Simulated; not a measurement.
# BiSe2: one candidate structure, part 2 of 3

Where does BiSe2 go from the start given, CaC2 type (I4/mmm, No. 139)?

DFT PBE, scalar-relativistic, plane waves, PAW.

## (4) Relaxing cell and atoms

input.yaml

```yaml
crystal:
  lattice:
    - [-2.0623158542, 2.0623158542, 4.7549095224]
    - [2.0623158542, -2.0623158542, 4.7549095224]
    - [2.0623158542, 2.0623158542, -4.7549095224]
  atoms:
    - { symbol: Bi, position: [0.0, 0.0, 0.0] }
    - { symbol: Se, position: [0.6311767761, 0.6311767761, 0.0] }
    - { symbol: Se, position: [0.3688232239, 0.3688232239, 0.0] }
basis:
  ecutwfc: 420
kpoints:
  mp_grid: { grid: [16, 16, 16] }
hamiltonian:
  xc: pbe
scf:
  occupations: { method: gaussian, width: 0.1 }
output:
  forces: true
  stress: true
  eigenvalues: true
relax:
  adjacent_minimum: "off"
  f_tol: 0.01
  max_steps: 80
  cell: { stress_tol: 0.05 }
```

The run is started by

```console
dft run input.yaml --threads 1 --pin off --max-ram 2560MiB --backend cpu --events-out ev --progress --plain --runs-dir out
```

The log of the run:

```text
Warning: RAYON_NUM_THREADS=1 ignored (pool sized by the plan → 1); use --threads N
Engine: dft, x86_64-unknown-linux-gnu
Pseudopotentials: kind: paw
Pseudopotential: Bi, paw, valence charge 15, recommended cutoff 420 eV (normal), Bi.paw
Pseudopotential: Se, paw, valence charge 16, recommended cutoff 420 eV (normal), Se.paw
Functional definition: PBE
  parameter kappa = 0.804
  parameter beta = 0.06672455060314922
  exchange = pbe_x(kappa = kappa, mu = beta*pi^2/3)
  correlation = pbe_c(beta = beta)
Crystal: 3 atoms, lattice volume = 80.893 Å³
Basis set: ecut = 420 eV, 1603 PW (Γ), exchange–correlation on 80×80×80 points (8 copies of the dense FFT grid, shifted against one another)
Bands: 29, of which v1, the nominal top of the filled ones, is band 24 counted from 1 (23 counted from 0)
Symmetry: 16 space group operations
Space group: I4/mmm (ITA 139), of the structure as read, at distance tolerance 4.3e-5 Å
k-points: 349 of 4096
Non-local potential: Bi, projectors of the file, l = 0: 2, l = 1: 2, l = 2: 2, l = 3: 2
Non-local potential: Se, projectors of the file, l = 0: 2, l = 1: 2, l = 2: 3, l = 3: 1
PAW form: soft (Blöchl's): semilocal exchange-correlation on the pseudo side does not see the compensation charge
PAW one-centre angular grid: Bi, 590 points (default); XC on 64 Gauss nodes
PAW one-centre angular grid: Se, 590 points (default); XC on 64 Gauss nodes
Initial density: superposition of atomic densities (neutral atoms: chi_scale 0, normalization atom), corrected by the library's trained network
Initial wavefunctions: pseudopotential atomic-orbital guess
Functional: x = pbe(κ = 0.804, μ = 0.2195149727645171), c = pbe(β = 0.06672455060314922)
SCF iter   1: F=—  HF=-23334.355614 eV  |F-HF|=—  |Δ(HF+E_count)|=         —  Δρ=5.59e-3  dr2=5.08e-2  ethr=1.77e-3  ⟨swp⟩=6.3  Hψ=43218  notcnv=0
preconditioner: auto → Kerker (q_TF=auto, 2.492 Å⁻¹)  [metal: Δε(μ)=0.007 eV  Ē_g=9.809 eV  σ=0.100 eV  W_gap=0.04  n_scr=14 (ndim 8)  ℏωp=17.0 eV  f_vac=0.008  D(μ)=1.93/eV (n_scr^D=10)]
SCF iter   2: F=—  HF=-23334.347132 eV  |F-HF|=—  |Δ(HF+E_count)|=   8.48e-3  Δρ=3.34e-3  dr2=1.84e-2  ethr=1.08e-4  ⟨swp⟩=1.0  Hψ=12915  notcnv=0
SCF iter   3: F=—  HF=-23334.343193 eV  |F-HF|=—  |Δ(HF+E_count)|=   3.94e-3  Δρ=7.82e-4  dr2=8.47e-4  ethr=3.92e-5  ⟨swp⟩=2.0  Hψ=11557  notcnv=0
SCF iter   4: F=—  HF=-23334.343124 eV  |F-HF|=—  |Δ(HF+E_count)|=   6.91e-5  Δρ=3.36e-4  dr2=1.33e-4  ethr=1.80e-6  ⟨swp⟩=2.6  Hψ=14968  notcnv=0
SCF iter   5: F=—  HF=-23334.343147 eV  |F-HF|=—  |Δ(HF+E_count)|=   2.25e-5  Δρ=1.11e-4  dr2=1.35e-5  ethr=2.83e-7  ⟨swp⟩=2.0  Hψ=18033  notcnv=0
SCF iter   6: F=—  HF=-23334.343147 eV  |F-HF|=—  |Δ(HF+E_count)|=   1.98e-7  Δρ=5.14e-5  dr2=3.43e-6  ethr=2.88e-8  ⟨swp⟩=2.0  Hψ=18055  notcnv=0  defer=21
SCF iter   7: F=—  HF=-23334.343148 eV  |F-HF|=—  |Δ(HF+E_count)|=   6.55e-7  Δρ=1.75e-5  dr2=3.95e-7  ethr=7.31e-9  ⟨swp⟩=3.0  Hψ=17975  notcnv=0  defer=21
SCF iter   8: F=-23334.343148 eV  HF=-23334.343148 eV  |F-HF|=5.35e-9  |Δ(HF+E_count)|=   1.04e-7  Δρ=4.40e-6  dr2=3.10e-8  ethr=2.13e-10  ⟨swp⟩=9.1  Hψ=46080  notcnv=0
SCF 1 converged in 8 iterations: F = -23334.343148 eV  dr2 = 3.10e-8
relax step   1: F+E_penalty+E_count = -23334.34314776 eV  Δ(F+E_penalty+E_count) = +0.000e0 eV  max|allowed force component| = 7.757e-2 eV/Å  Δτ_max = 0.0000 Å  P = -0.102 GPa  Ω = 80.893 Å³  (8 SCF iters, dr2 threshold 1.00e-7 eV, accepted)
Crystal: 3 atoms, lattice volume = 81.019 Å³
Basis set: ecut = 420 eV, 1605 PW (Γ), exchange–correlation on 80×80×80 points (8 copies of the dense FFT grid, shifted against one another)
Initial density: handed on by an earlier stage of this run
Initial wavefunctions: those handed on with the density
iter 1 solved again at ethr=2.67e-6 eV; its pass at ethr=3.10e-3 eV (dr2=1.26e-3 eV) is discarded
SCF iter   1: F=—  HF=-23334.346301 eV  |F-HF|=—  |Δ(HF+E_count)|=         —  Δρ=8.10e-4  dr2=1.41e-3  ethr=2.67e-6  ⟨swp⟩=2.1  Hψ=51634  notcnv=0
preconditioner: auto → Kerker (q_TF=auto, 2.492 Å⁻¹)  [metal: Δε(μ)=0.014 eV  Ē_g=9.832 eV  σ=0.100 eV  W_gap=0.08  n_scr=22 (ndim 8)  ℏωp=17.0 eV  f_vac=0.008  D(μ)=2.01/eV (n_scr^D=10)]
SCF iter   2: F=—  HF=-23334.346081 eV  |F-HF|=—  |Δ(HF+E_count)|=   2.21e-4  Δρ=4.51e-4  dr2=4.63e-4  ethr=2.67e-6  ⟨swp⟩=1.0  Hψ=10121  notcnv=0
SCF iter   3: F=—  HF=-23334.345974 eV  |F-HF|=—  |Δ(HF+E_count)|=   1.06e-4  Δρ=1.08e-4  dr2=2.77e-5  ethr=9.86e-7  ⟨swp⟩=2.1  Hψ=12161  notcnv=0
SCF iter   4: F=—  HF=-23334.345970 eV  |F-HF|=—  |Δ(HF+E_count)|=   4.21e-6  Δρ=6.39e-5  dr2=6.95e-6  ethr=5.90e-8  ⟨swp⟩=2.0  Hψ=18194  notcnv=0
SCF iter   5: F=—  HF=-23334.345969 eV  |F-HF|=—  |Δ(HF+E_count)|=   6.99e-7  Δρ=2.59e-5  dr2=7.82e-7  ethr=1.48e-8  ⟨swp⟩=3.0  Hψ=18555  notcnv=0
SCF iter   6: F=-23334.345970 eV  HF=-23334.345970 eV  |F-HF|=5.03e-8  |Δ(HF+E_count)|=   3.78e-7  Δρ=6.58e-6  dr2=5.06e-8  ethr=6.38e-10  ⟨swp⟩=5.6  Hψ=39488  notcnv=0
SCF 2 converged in 6 iterations: F = -23334.345970 eV  dr2 = 5.06e-8
relax step   2: F+E_penalty+E_count = -23334.34596977 eV  Δ(F+E_penalty+E_count) = -2.822e-3 eV  max|allowed force component| = 5.421e-2 eV/Å  Δτ_max = 0.0134 Å  P = +0.188 GPa  Ω = 81.019 Å³  energy of the carried Pulay correction = -1.570e-5 eV  (6 SCF iters, dr2 threshold 3.00e-7 eV, accepted)
Crystal: 3 atoms, lattice volume = 83.065 Å³
Basis set: ecut = 420 eV, 1661 PW (Γ), exchange–correlation on 80×80×80 points (8 copies of the dense FFT grid, shifted against one another)
iter 1 solved again at ethr=8.04e-6 eV; its pass at ethr=3.10e-3 eV (dr2=3.78e-3 eV) is discarded
SCF iter   1: F=—  HF=-23334.350851 eV  |F-HF|=—  |Δ(HF+E_count)|=         —  Δρ=1.72e-3  dr2=4.15e-3  ethr=8.04e-6  ⟨swp⟩=2.0  Hψ=60306  notcnv=0
preconditioner: auto → LDOS  [metal: Δε(μ)=0.008 eV  Ē_g=9.802 eV  σ=0.100 eV  W_gap=0.04  n_scr=22 (ndim 8)  ℏωp=16.8 eV  f_vac=0.015  D(μ)=1.90/eV (n_scr^D=10)  β→1.0]
SCF iter   2: F=—  HF=-23334.350072 eV  |F-HF|=—  |Δ(HF+E_count)|=   7.78e-4  Δρ=4.97e-4  dr2=3.86e-4  ethr=8.04e-6  ⟨swp⟩=2.0  Hψ=11989  notcnv=0
SCF iter   3: F=—  HF=-23334.350048 eV  |F-HF|=—  |Δ(HF+E_count)|=   2.45e-5  Δρ=3.43e-4  dr2=2.09e-4  ethr=8.22e-7  ⟨swp⟩=2.0  Hψ=18389  notcnv=0
SCF iter   4: F=—  HF=-23334.349988 eV  |F-HF|=—  |Δ(HF+E_count)|=   6.00e-5  Δρ=5.52e-5  dr2=2.27e-6  ethr=4.45e-7  ⟨swp⟩=2.0  Hψ=12535  notcnv=0
SCF iter   5: F=—  HF=-23334.349979 eV  |F-HF|=—  |Δ(HF+E_count)|=   8.95e-6  Δρ=1.40e-5  dr2=2.32e-7  ethr=4.83e-9  ⟨swp⟩=2.0  Hψ=15010  notcnv=0
SCF iter   6: F=-23334.349979 eV  HF=-23334.349979 eV  |F-HF|=2.82e-9  |Δ(HF+E_count)|=   5.33e-8  Δρ=4.42e-6  dr2=1.15e-8  ethr=3.91e-10  ⟨swp⟩=6.3  Hψ=46045  notcnv=0
SCF 3 converged in 6 iterations: F = -23334.349979 eV  dr2 = 1.15e-8
relax step   3: F+E_penalty+E_count = -23334.34997903 eV  Δ(F+E_penalty+E_count) = -4.009e-3 eV  max|allowed force component| = 1.437e-2 eV/Å  Δτ_max = 0.0405 Å  P = +0.106 GPa  Ω = 83.065 Å³  energy of the carried Pulay correction = -2.687e-4 eV  (6 SCF iters, dr2 threshold 1.84e-7 eV, accepted)
Crystal: 3 atoms, lattice volume = 83.685 Å³
iter 1 solved again at ethr=2.48e-7 eV; its pass at ethr=3.10e-3 eV (dr2=1.16e-4 eV) is discarded
SCF iter   1: F=—  HF=-23334.350099 eV  |F-HF|=—  |Δ(HF+E_count)|=         —  Δρ=3.99e-4  dr2=1.18e-4  ethr=2.48e-7  ⟨swp⟩=3.0  Hψ=59372  notcnv=0
preconditioner: auto → LDOS  [metal: Δε(μ)=0.010 eV  Ē_g=9.795 eV  σ=0.100 eV  W_gap=0.06  n_scr=22 (ndim 8)  ℏωp=16.7 eV  f_vac=0.017  D(μ)=1.93/eV (n_scr^D=10)  β→1.0]
SCF iter   2: F=—  HF=-23334.350091 eV  |F-HF|=—  |Δ(HF+E_count)|=   8.07e-6  Δρ=9.88e-5  dr2=1.82e-5  ethr=2.48e-7  ⟨swp⟩=2.3  Hψ=15151  notcnv=0
SCF iter   3: F=—  HF=-23334.350087 eV  |F-HF|=—  |Δ(HF+E_count)|=   4.08e-6  Δρ=5.45e-5  dr2=2.94e-6  ethr=3.86e-8  ⟨swp⟩=2.0  Hψ=18363  notcnv=0
SCF iter   4: F=—  HF=-23334.350085 eV  |F-HF|=—  |Δ(HF+E_count)|=   1.76e-6  Δρ=1.30e-5  dr2=2.74e-7  ethr=6.25e-9  ⟨swp⟩=2.0  Hψ=18356  notcnv=0
SCF iter   5: F=-23334.350085 eV  HF=-23334.350085 eV  |F-HF|=5.46e-10  |Δ(HF+E_count)|=   3.45e-8  Δρ=3.85e-6  dr2=1.33e-8  ethr=1.59e-10  ⟨swp⟩=6.1  Hψ=45993  notcnv=0
SCF 4 converged in 5 iterations: F = -23334.350085 eV  dr2 = 1.33e-8
relax step   4: F+E_penalty+E_count = -23334.35008515 eV  Δ(F+E_penalty+E_count) = -1.061e-4 eV  max|allowed force component| = 2.981e-2 eV/Å  Δτ_max = 0.0107 Å  P = +0.081 GPa  Ω = 83.685 Å³  energy of the carried Pulay correction = -3.442e-4 eV  (5 SCF iters, dr2 threshold 7.48e-8 eV, accepted)
Crystal: 3 atoms, lattice volume = 83.722 Å³
iter 1 solved again at ethr=6.45e-8 eV; its pass at ethr=3.10e-3 eV (dr2=3.03e-5 eV) is discarded
SCF iter   1: F=—  HF=-23334.350150 eV  |F-HF|=—  |Δ(HF+E_count)|=         —  Δρ=1.44e-4  dr2=2.94e-5  ethr=6.45e-8  ⟨swp⟩=2.0  Hψ=49810  notcnv=0
preconditioner: auto → LDOS  [metal: Δε(μ)=0.002 eV  Ē_g=9.788 eV  σ=0.100 eV  W_gap=0.01  n_scr=22 (ndim 8)  ℏωp=16.7 eV  f_vac=0.017  D(μ)=1.92/eV (n_scr^D=10)  β→1.0]
SCF iter   2: F=—  HF=-23334.350142 eV  |F-HF|=—  |Δ(HF+E_count)|=   7.52e-6  Δρ=3.63e-5  dr2=1.87e-6  ethr=6.25e-8  ⟨swp⟩=2.3  Hψ=14305  notcnv=0
SCF iter   3: F=—  HF=-23334.350142 eV  |F-HF|=—  |Δ(HF+E_count)|=   1.70e-7  Δρ=1.63e-5  dr2=2.60e-7  ethr=3.98e-9  ⟨swp⟩=2.0  Hψ=18357  notcnv=0
SCF iter   4: F=-23334.350142 eV  HF=-23334.350142 eV  |F-HF|=8.34e-9  |Δ(HF+E_count)|=   4.78e-7  Δρ=5.77e-6  dr2=2.61e-8  ethr=1.58e-10  ⟨swp⟩=6.3  Hψ=52418  notcnv=0
SCF 5 converged in 4 iterations: F = -23334.350142 eV  dr2 = 2.61e-8
relax step   5: F+E_penalty+E_count = -23334.35014173 eV  Δ(F+E_penalty+E_count) = -5.658e-5 eV  max|allowed force component| = 1.103e-2 eV/Å  Δτ_max = 0.0031 Å  P = -0.056 GPa  Ω = 83.722 Å³  energy of the carried Pulay correction = -3.487e-4 eV  (4 SCF iters, dr2 threshold 7.44e-8 eV, accepted)
Crystal: 3 atoms, lattice volume = 83.662 Å³
iter 1 solved again at ethr=6.97e-9 eV; its pass at ethr=3.10e-3 eV (dr2=3.28e-6 eV) is discarded
SCF iter   1: F=—  HF=-23334.350168 eV  |F-HF|=—  |Δ(HF+E_count)|=         —  Δρ=3.60e-5  dr2=2.72e-6  ethr=6.97e-9  ⟨swp⟩=2.2  Hψ=49401  notcnv=0
preconditioner: auto → LDOS  [metal: Δε(μ)=0.009 eV  Ē_g=9.792 eV  σ=0.100 eV  W_gap=0.05  n_scr=22 (ndim 8)  ℏωp=16.7 eV  f_vac=0.016  D(μ)=1.92/eV (n_scr^D=10)  β→1.0]
SCF iter   2: F=—  HF=-23334.350165 eV  |F-HF|=—  |Δ(HF+E_count)|=   3.02e-6  Δρ=1.18e-5  dr2=1.24e-7  ethr=5.80e-9  ⟨swp⟩=2.0  Hψ=12428  notcnv=0
SCF iter   3: F=—  HF=-23334.350165 eV  |F-HF|=—  |Δ(HF+E_count)|=   1.76e-8  Δρ=7.53e-6  dr2=1.01e-7  ethr=2.34e-11  ⟨swp⟩=7.1  Hψ=53912  notcnv=0
SCF iter   4: F=-23334.350165 eV  HF=-23334.350165 eV  |F-HF|=5.17e-10  |Δ(HF+E_count)|=   3.81e-8  Δρ=1.52e-6  dr2=1.90e-9  ethr=2.34e-11  ⟨swp⟩=3.6  Hψ=46662  notcnv=0
SCF 6 converged in 4 iterations: F = -23334.350165 eV  dr2 = 1.90e-9
relax step   6: F+E_penalty+E_count = -23334.35016492 eV  Δ(F+E_penalty+E_count) = -2.319e-5 eV  max|allowed force component| = 1.125e-4 eV/Å  Δτ_max = 0.0005 Å  P = -0.000 GPa  Ω = 83.662 Å³  energy of the carried Pulay correction = -3.413e-4 eV  (4 SCF iters, dr2 threshold 1.10e-8 eV, accepted)
Initial wavefunctions: pseudopotential atomic-orbital guess (no wavefunctions were taken with the density)
iter 1 solved again at ethr=1.17e-7 eV; its pass at ethr=3.10e-3 eV (dr2=5.48e-5 eV) is discarded
SCF iter   1: F=—  HF=-23334.345519 eV  |F-HF|=—  |Δ(HF+E_count)|=         —  Δρ=6.24e-4  dr2=8.25e-6  ethr=1.17e-7  ⟨swp⟩=3.2  Hψ=70434  notcnv=0
preconditioner: auto → LDOS  [metal: Δε(μ)=0.008 eV  Ē_g=9.794 eV  σ=0.100 eV  W_gap=0.05  n_scr=22 (ndim 8)  ℏωp=16.7 eV  f_vac=0.017  D(μ)=1.92/eV (n_scr^D=10)  β→1.0]
SCF iter   2: F=—  HF=-23334.350491 eV  |F-HF|=—  |Δ(HF+E_count)|=   4.97e-3  Δρ=2.44e-5  dr2=1.51e-6  ethr=1.76e-8  ⟨swp⟩=2.0  Hψ=13171  notcnv=0
SCF iter   3: F=—  HF=-23334.350490 eV  |F-HF|=—  |Δ(HF+E_count)|=   9.40e-7  Δρ=1.47e-5  dr2=2.22e-7  ethr=3.22e-9  ⟨swp⟩=2.1  Hψ=13385  notcnv=0
SCF iter   4: F=—  HF=-23334.350490 eV  |F-HF|=—  |Δ(HF+E_count)|=   2.96e-7  Δρ=4.54e-6  dr2=4.17e-8  ethr=4.72e-10  ⟨swp⟩=2.0  Hψ=18365  notcnv=0
SCF iter   5: F=—  HF=-23334.350490 eV  |F-HF|=—  |Δ(HF+E_count)|=   1.50e-8  Δρ=1.80e-6  dr2=7.69e-9  ethr=8.86e-11  ⟨swp⟩=2.0  Hψ=11967  notcnv=0
SCF iter   6: F=—  HF=-23334.350490 eV  |F-HF|=—  |Δ(HF+E_count)|=  4.37e-10  Δρ=3.81e-7  dr2=3.44e-10  ethr=1.64e-11  ⟨swp⟩=2.0  Hψ=12072  notcnv=0
SCF iter   7: F=-23334.350490 eV  HF=-23334.350490 eV  |F-HF|=7.28e-12  |Δ(HF+E_count)|=  6.55e-11  Δρ=1.01e-7  dr2=1.21e-11  ethr=1.00e-12  ⟨swp⟩=5.0  Hψ=59165  notcnv=0
SCF 7 converged in 7 iterations: F = -23334.350490 eV  dr2 = 1.21e-11
relax step   7: F+E_penalty+E_count = -23334.35049040 eV  Δ(F+E_penalty+E_count) = -3.255e-4 eV  max|allowed force component| = 2.402e-5 eV/Å  Δτ_max = 0.0000 Å  P = -0.003 GPa  Ω = 83.662 Å³  stress off target by 3.56e-3 GPa  SCF on the basis re-selected at this cell (its energy is not comparable with the rows above)  (7 SCF iters)
basis re-selected at this cell: Δ(F+E_penalty+E_count) = -3.255e-4 eV, ΔP = -0.002 GPa vs the last step (what re-selecting the basis moved, of the pressure what is left beyond the Pulay correction that the steps carried, after the strain that the cell walked since its last selection, with what the two solves' SCF thresholds leave and, on support functions, any second-order correction that the steps lacked; it is no measure of the basis error at this ecutwfc). This SCF's stress stands 3.56e-3 GPa from its target on what of the cell is left free (relax.cell.stress_tol is 5.00e-2 GPa) and its largest allowed force component is 2.40e-5 eV/Å (relax.f_tol is 1.00e-2 eV/Å): within both
SCF converged after 7 iterations
Free energy (F): -23334.350490 eV
Harris-Foulkes:  -23334.350490 eV  (|F-HF|=7.28e-12)
Internal energy: -23334.340883 eV  (E = F + TS)
E sigma→0 (E₀):  -23334.345687 eV
Entropy (-TS):   -0.009608 eV (-3.203 meV/atom)
Fermi energy:    9.494022 eV
--- Per-component energies (eV) ---
  E_band       = -870.602559
  E_kinetic    = 535.542041
  E_local      = -6454.851847  (includes V_loc(G=0)·N_el)
  E_nonlocal   = -628.455472
  E_hartree    = 2933.292647
  E_xc         = -358.678559
  E_vxc        = -339.062068  (∫ρ·V_xc dr)
  E_paw        = -14486.555921  (= ΣΔE_a)
  E_vpaw       = 149.640978  (= ΣTr[D̂ρ^β])
  E_aug_tail   = -0.001594  (compensation charges beyond the density's cutoff)
  E_ewald      = -4874.632177
  E_smearing   = -0.009608  (= −TS)
  E_closure    = -0.000000  (closes the sum)
  Σ components = -23334.350490   (vs F -23334.350490, Δ=0.00e0)
--- Forces (eV/Å), atoms counted from 1 ---
  atom   1  Bi     0.00000000     0.00000000    -0.00000000
  atom   2  Se     0.00000000     0.00000000     0.00002402
  atom   3  Se    -0.00000000    -0.00000000    -0.00002402
  max |Σ_I F_I| component: 3.47e-18 eV/Å
--- Stress (GPa, compression-positive) ---
       -0.002160       0.000000      -0.000000
        0.000000      -0.002160       0.000000
       -0.000000       0.000000      -0.003560
  P = ⅓ Tr σ = -0.0026 GPa (-0.026 kbar)
--- Band table (eV; the first three rows and the last of 349) ---
  k-point 0: bands = ["-39.0953", "-39.0361", "-39.0206", "-39.0206", "-39.0032", "-39.0032", "-38.8563", "-38.8558", "-38.8544", "-38.8542", "-14.1616", "-14.1430", "-14.1281", "-14.1079", "-14.1079", "-6.1087", "-2.4486", "-0.5093", "3.9416", "5.6027", "5.6027", "7.7691", "7.8293", "7.8293", "12.4079", "12.4079", "12.9500", "13.1718", "14.9258"]
  k-point 1: bands = ["-39.0953", "-39.0361", "-39.0206", "-39.0206", "-39.0033", "-39.0032", "-38.8563", "-38.8558", "-38.8544", "-38.8542", "-14.1602", "-14.1438", "-14.1273", "-14.1082", "-14.1082", "-6.0675", "-2.4439", "-0.6073", "3.9243", "5.5057", "5.8767", "7.1494", "7.7485", "8.5463", "11.7502", "12.2827", "12.9149", "13.5530", "15.1075"]
  k-point 2: bands = ["-39.0953", "-39.0361", "-39.0207", "-39.0206", "-39.0033", "-39.0032", "-38.8563", "-38.8558", "-38.8544", "-38.8542", "-14.1561", "-14.1463", "-14.1251", "-14.1092", "-14.1089", "-5.9478", "-2.4330", "-0.8522", "3.9443", "5.2462", "6.5240", "6.6558", "7.5344", "9.2960", "10.4594", "12.1854", "12.8253", "14.3811", "15.6167"]
  k-point 348: bands = ["-39.0954", "-39.0360", "-39.0209", "-39.0209", "-39.0029", "-39.0029", "-38.8561", "-38.8559", "-38.8546", "-38.8541", "-14.1617", "-14.1429", "-14.1285", "-14.1074", "-14.1074", "-5.7586", "-3.2479", "-0.7822", "5.1398", "5.1398", "5.8448", "8.6392", "8.8801", "8.8801", "10.3337", "12.4442", "12.5008", "12.5008", "16.2328"]
--- Relaxed structure (6 steps of the walk, 6 accepted, 1 SCFs on fresh bases) ---
  F+E_penalty+E_count = -23334.35049040 eV   max|allowed force component| = 2.402e-5 eV/Å   (the final SCF, on the basis selected at the relaxed cell)
  cell:  # Å, volume = 83.6616 Å³
    - [-2.0640927207296156, 2.0640927207296156, 4.909166709119434]
    - [2.0640927207296156, -2.0640927207296156, 4.909166709119434]
    - [2.0640927207296156, 2.0640927207296156, -4.909166709119434]
  atoms:
    - { symbol: Bi, position: [-1.520116092469504e-20, -1.5201160924694852e-20, 8.134862242740008e-35] }
    - { symbol: Se, position: [0.6246584923049904, 0.6246584923049904, 1.8093969538458766e-35] }
    - { symbol: Se, position: [0.37534150769500985, 0.37534150769500985, -2.550946478244363e-35] }
```

Wall time 4.9 min (1 thread of Intel Xeon Platinum 8375C at 2.90GHz (Ice Lake), shared host); peak memory 0.92 GiB.

The steps of the relaxation:

| step | energy from step 1 (eV/cell) | largest force component (eV/Å) | pressure (GPa) | volume (Å³) |
| --- | --- | --- | --- | --- |
| 1 | 0.0000 | 0.0776 | -0.10 | 80.89 |
| 2 | -0.0028 | 0.0542 | 0.19 | 81.02 |
| 3 | -0.0068 | 0.0144 | 0.11 | 83.06 |
| 4 | -0.0069 | 0.0298 | 0.08 | 83.68 |
| 5 | -0.0070 | 0.0110 | -0.06 | 83.72 |
| 6 | -0.0070 | 0.0001 | 0.00 | 83.66 |
| 7 | -0.0073 | 0.0000 | 0.00 | 83.66 |

Step 1 is the start. Step 7 repeats the geometry before it on a plane-wave basis chosen anew for that cell, so its energy need not be comparable with the rows above.

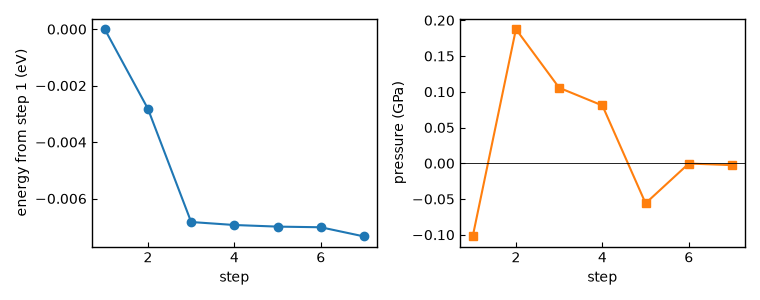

Energy and pressure along the relaxation.

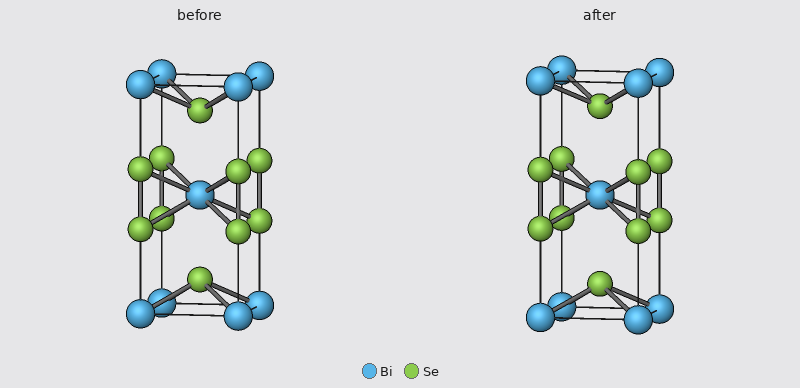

Before and after, at one scale.

Lengths and angles in the start's conventional setting:

|  | before | after | change |
| --- | --- | --- | --- |
| a (Å) | 4.125 | 4.128 | +0.1 % |
| b (Å) | 4.125 | 4.128 | +0.1 % |
| c (Å) | 9.510 | 9.818 | +3.2 % |
| volume (Å³/atom) | 26.96 | 27.89 | +3.4 % |
| shortest distance (Å) | 2.495 | 2.448 | -1.9 % |
| space group (0.01 Å) | I4/mmm | I4/mmm | same |

Forces and stress were held to the start's 16 operations: a distortion of lower symmetry was not tested.

(Part 2 of 3 ends here.)
